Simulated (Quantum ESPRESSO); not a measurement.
# germanene, 2 layers, AB stacking, stepped through the field along the normal, part 2 of 4

Wanted: a table for germanene, 2 layers, AB stacking against the field along the normal, and what can be fitted to it.

Quantum ESPRESSO 7.5; plane-wave DFT, PBE, GBRV ultrasoft pseudopotentials.

So far. Step 2 (Variable-cell relaxation of the reference):  The last row is no step: it is a fresh SCF in the final cell with a new plane-wave basis, +1 meV from the row before.

## Step 3: SCF with pw.x, 0 V/Å

The self-consistent run of this member.

Level of this step: plane-wave DFT, PBE, GBRV ultrasoft pseudopotentials (Quantum ESPRESSO 7.5).

File m0.scf.in:

```
&control
  prefix = 'm0.scf'
  outdir = './out'
  pseudo_dir = './pseudo'
  calculation = 'scf'
  tprnfor = .true.
  tefield = .true.
  dipfield = .true.
/
&system
  ibrav = 0
  nat = 4
  ntyp = 1
  ecutwfc = 40
  ecutrho = 200
  occupations = 'smearing'
  smearing = 'fd'
  degauss = 0.002
  edir = 3
  emaxpos = 0.97
  eopreg = 0.04
  eamp = 0.0
  nbnd = 34
/
&electrons
  conv_thr = 1e-09
  mixing_beta = 0.4
  electron_maxstep = 120
  mixing_mode = 'plain'
/
ATOMIC_SPECIES
  Ge  72.6300  ge_pbe_v1.4.uspp.F.UPF
CELL_PARAMETERS angstrom
  4.00615831900000 0.00000000000000 0.00000000000000
  -2.00307916000000 3.46943487600000 0.00000000000000
  0.00000000000000 0.00000000000000 21.58000000000000
ATOMIC_POSITIONS crystal
  Ge  0.666666666700 0.333333333300 0.400761814800
  Ge  0.333333333300 0.666666666700 0.434863778300
  Ge  0.000000000000 0.000000000000 0.565136221700
  Ge  0.666666666700 0.333333333300 0.599238185200
K_POINTS automatic
  6 6 1 0 0 0
```

Started as:

```sh
$ OMP_NUM_THREADS=1 mpirun -n 4 pw.x -nk 2 -in m0.scf.in > m0.scf.out
```

The program printed:

```text
[banner, memory and clock lines left out]
Program PWSCF v.7.5 starts
[citation notice left out]

[...]
bravais-lattice index     =            0
     lattice parameter (alat)  =       7.5705  a.u.
     unit-cell volume          =    2024.1136 (a.u.)^3
     number of atoms/cell      =            4
     number of atomic types    =            1
     number of electrons       =        56.00
     number of Kohn-Sham states=           34
     kinetic-energy cutoff     =      40.0000  Ry
     charge density cutoff     =     200.0000  Ry
     scf convergence threshold =      1.0E-09
     mixing beta               =       0.4000
     number of iterations used =            8  plain     mixing
     Exchange-correlation=  SLA  PW   PBX  PBC
                           (   1   4   3   4   0   0   0)

[...]
PseudoPot. # 1 for Ge read from file:
     ./pseudo/ge_pbe_v1.4.uspp.F.UPF
     Pseudo is Ultrasoft + core correction, Zval = 14.0
     Generated by new atomic code, or converted to UPF format
     Using radial grid of  873 points,  6 beta functions with:
                l(1) =   0
                l(2) =   0
                l(3) =   1
                l(4) =   1
                l(5) =   2
                l(6) =   2
     Q(r) pseudized with  8 coefficients,  rinner =    1.400   1.400   1.400
                                                       1.400   1.400

     atomic species   valence    mass     pseudopotential
     Ge               14.00    72.63000     Ge( 1.00)

     No symmetry found

[...]
number of k points=    20  Fermi-Dirac smearing, width (Ry)=  0.0020
[...]
Dense  grid:    96603 G-vectors     FFT dimensions: (  36,  36, 192)

     Smooth grid:    69201 G-vectors     FFT dimensions: (  32,  32, 180)

     Initial potential from superposition of free atoms

     starting charge      55.9965, renormalised to      56.0000

     negative rho (up, down):  3.824E-04 0.000E+00

     Adding external electric field

     Computed dipole along edir(3) :
        Dipole               -0.0000 Ry au,         -0.0000 Debye
        Dipole field         -0.0000 Ry au,

        Potential amp.        0.0000 Ry
        Total length         39.1491 bohr

     Starting wfcs are   36 randomized atomic wfcs

     per-process dynamical memory:    52.9 Mb

     Self-consistent Calculation

     iteration #  1     ecut=    40.00 Ry     beta= 0.40
     Davidson diagonalization with overlap
     ethr =  1.00E-02,  avg # of iterations =  4.0

     Threshold (ethr) on eigenvalues was too large:
     Diagonalizing with lowered threshold

     Davidson diagonalization with overlap
     ethr =  1.27E-04,  avg # of iterations =  4.3

     negative rho (up, down):  1.864E-04 0.000E+00

     Adding external electric field

     Computed dipole along edir(3) :
        Dipole                0.0001 Ry au,          0.0002 Debye
        Dipole field          0.0000 Ry au,

        Potential amp.       -0.0000 Ry
        Total length         39.1491 bohr

     total energy              =    -854.45351857 Ry
     estimated scf accuracy    <       0.07767032 Ry

     iteration #  2     ecut=    40.00 Ry     beta= 0.40
[...]
negative rho (up, down):  7.210E-05 0.000E+00

[...]
Dipole               -0.0003 Ry au,         -0.0007 Debye
[...]
total energy              =    -854.45250552 Ry
     estimated scf accuracy    <       0.02747614 Ry

     iteration #  3     ecut=    40.00 Ry     beta= 0.40
[...]
negative rho (up, down):  9.949E-05 0.000E+00

[...]
Dipole                0.0015 Ry au,          0.0039 Debye
[...]
total energy              =    -854.45436528 Ry
     estimated scf accuracy    <       0.01347274 Ry

     iteration #  4     ecut=    40.00 Ry     beta= 0.40
[...]
negative rho (up, down):  1.018E-04 0.000E+00

[...]
Dipole               -0.0181 Ry au,         -0.0461 Debye
[...]
total energy              =    -854.45584104 Ry
     estimated scf accuracy    <       0.00035861 Ry

     iteration #  5     ecut=    40.00 Ry     beta= 0.40
[...]
negative rho (up, down):  7.271E-05 0.000E+00

[...]
Dipole                0.0010 Ry au,          0.0024 Debye
[...]
total energy              =    -854.45577572 Ry
     estimated scf accuracy    <       0.00197385 Ry

     iteration #  6     ecut=    40.00 Ry     beta= 0.40
[...]
negative rho (up, down):  6.927E-05 0.000E+00

[...]
Dipole                0.0001 Ry au,          0.0002 Debye
[...]
total energy              =    -854.45589315 Ry
     estimated scf accuracy    <       0.00001559 Ry

     iteration #  7     ecut=    40.00 Ry     beta= 0.40
[...]
negative rho (up, down):  7.091E-05 0.000E+00

[...]
Dipole               -0.0001 Ry au,         -0.0003 Debye
[...]
total energy              =    -854.45589540 Ry
     estimated scf accuracy    <       0.00000108 Ry

     iteration #  8     ecut=    40.00 Ry     beta= 0.40
[...]
negative rho (up, down):  7.328E-05 0.000E+00

[...]
Dipole                0.0000 Ry au,          0.0000 Debye
[...]
total energy              =    -854.45589568 Ry
     estimated scf accuracy    <       0.00000015 Ry

     iteration #  9     ecut=    40.00 Ry     beta= 0.40
[...]
negative rho (up, down):  7.542E-05 0.000E+00

[...]
Dipole                0.0000 Ry au,          0.0000 Debye
[...]
total energy              =    -854.45589573 Ry
     estimated scf accuracy    <       0.00000003 Ry

     iteration # 10     ecut=    40.00 Ry     beta= 0.40
[...]
negative rho (up, down):  7.693E-05 0.000E+00

[...]
Dipole               -0.0000 Ry au,         -0.0000 Debye
[...]
total energy              =    -854.45589572 Ry
     estimated scf accuracy    <          3.8E-09 Ry

     iteration # 11     ecut=    40.00 Ry     beta= 0.40
[...]
negative rho (up, down):  7.957E-05 0.000E+00

[...]
Dipole                0.0000 Ry au,          0.0001 Debye
[...]
End of self-consistent calculation

          k = 0.0000 0.0000 0.0000 (  8693 PWs)   bands (ev):

   -25.1583 -25.1583 -25.1567 -25.1567 -25.0972 -25.0972 -25.0965 -25.0965
   -25.0880 -25.0871 -25.0041 -25.0027 -24.9040 -24.9040 -24.9038 -24.9038
   -24.8742 -24.8742 -24.8707 -24.8707 -12.2465 -11.7494  -5.2141  -3.3631
    -1.0514  -1.0514  -1.0125  -1.0125  -0.0944   0.3478   1.3948   2.8818
     2.8818   3.1154

          k = 0.0000 0.1925 0.0000 (  8673 PWs)   bands (ev):

   -25.1656 -25.1653 -25.1638 -25.1637 -25.1081 -25.1070 -25.0845 -25.0839
   -25.0707 -25.0702 -24.9931 -24.9928 -24.9262 -24.9253 -24.9246 -24.9238
   -24.8630 -24.8600 -24.8545 -24.8518 -11.9326 -11.4458  -5.2562  -4.3114
    -3.1872  -1.9766  -1.7367  -1.4042   1.0990   1.3941   1.7008   2.7599
     3.5133   3.6929

[...]
the Fermi energy is    -0.8285 ev

!    total energy              =    -854.45589572 Ry
     estimated scf accuracy    <          2.7E-10 Ry
     smearing contrib. (-TS)   =      -0.00031131 Ry
     internal energy E=F+TS    =    -854.45558442 Ry

     The total energy is F=E-TS. E is the sum of the following terms:
     one-electron contribution =   -3230.73667190 Ry
     hartree contribution      =    1649.27347854 Ry
     xc contribution           =    -232.97499408 Ry
     ewald contribution        =     959.98260303 Ry
     electric field correction =       0.00000000 Ry

     convergence has been achieved in  11 iterations

     negative rho (up, down):  7.957E-05 0.000E+00

     Forces acting on atoms (cartesian axes, Ry/au):

     atom    1 type  1   force =     0.00000026    0.00000019   -0.00229897
     atom    2 type  1   force =     0.00000022    0.00000023   -0.00363089
     atom    3 type  1   force =    -0.00000015   -0.00000025    0.00363030
     atom    4 type  1   force =    -0.00000033   -0.00000017    0.00229956

     Total force =     0.006077     Total SCF correction =     0.000090

[...]
```

Wall time 29 s (4 MPI ranks of Arm Neoverse V1, shared host); peak memory 0.58 GiB; 1.9 min of CPU time.

Read from the output:

```
free energy                          : -11625.4647 eV
energy at zero smearing              : -11625.4626 eV
Fermi energy                         : -0.8285 eV
dipole along the normal              : 2.08e-5 e·Å
valence top, on the run's zero       : -0.8285 eV
conduction bottom, on the run's zero : -0.8285 eV
gap by band count                    : 6.67e-6 eV
```

By band count these two levels touch or overlap: there is no gap, and they are no band edges.

## Step 4: Potential by pp.x, 0 V/Å

plot_num = 11 writes the bare and Hartree potential, from which vacuum levels or, in a crystal, the mean potential are read.

File m0.pot.in:

```
&inputpp
  prefix = 'm0.scf'
  outdir = './out'
  filplot = 'm0.pot.dat'
  plot_num = 11
/
```

Started as:

```sh
$ OMP_NUM_THREADS=1 mpirun -n 4 pp.x -in m0.pot.in > m0.pot.out
```

The program printed:

```text
[banner, memory and clock lines left out]
Program POST-PROC v.7.5 starts

          URL

     ./out/m0.scf.save/

     IMPORTANT: XC functional enforced from input :
     Exchange-correlation= PBE
                           (   1   4   3   4   0   0   0)
     Any further DFT definition will be discarded
     Please, verify this is what you really want

     negative rho (up, down):  7.957E-05 0.000E+00

     Adding external electric field

     Computed dipole along edir(3) :
        Dipole                0.0000 Ry au,          0.0001 Debye
        Dipole field          0.0000 Ry au,

        Potential amp.       -0.0000 Ry
        Total length         39.1491 bohr

     Calling punch_plot, plot_num =  11

     Adding external electric field

     Computed dipole along edir(3) :
        Dipole                0.0000 Ry au,          0.0001 Debye
        Dipole field          0.0000 Ry au,

        Potential amp.       -0.0000 Ry
        Total length         39.1491 bohr

     Writing data to file  m0.pot.dat
     Message from routine chdens:
     namelist plot not found or invalid, exiting
```

Wall time 0.91 s (4 MPI ranks); peak memory 0.11 GiB.

This step gave:

| Property | Result |
| --- | --- |
| work function of the upper face | 4.633 eV |
| slope of the potential above | 5.69e-5 eV/Å |
| upper vacuum line continued to the top atoms, over the Fermi level | 4.633 eV |
| work function of the lower face | 4.633 eV |
| slope of the potential below | -4.49e-5 eV/Å |
| lower vacuum line continued to the bottom atoms, over the Fermi level | 4.633 eV |

Electrostatic potential energy of an electron, with the sawtooth; zero at the Fermi level. Table of potential energy, planar mean by z:

```tsv
z (Å)	potential energy, planar mean (eV)
0	4.63
2	4.63
4	4.63
6	4.60
8	-1.13
10	-1.61
12	-6.36
14	2.68
16	4.62
18	4.63
20	4.63
```

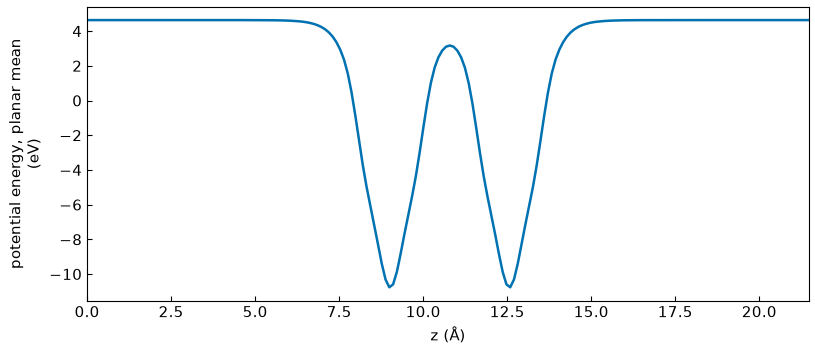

Potential energy, planar mean, plotted against z.

(Part 2 of 4 ends here.)

[Logs are printed without paths, hosts, clocks, repeated set-up lines and the standing remarks that a program may print on its own settings, such as how far it seeks lower states.]

[Hosts, paths, dates, database ids (printed as entryN), source tags and the programs' standing remarks are cut or masked in the printed files.]

[Maps of the electrostatic potential energy from the unnamed code leave out the sawtooth potential of an applied field or a dipole correction, so their vacuum need not be flat; planar profiles and work functions include it.]
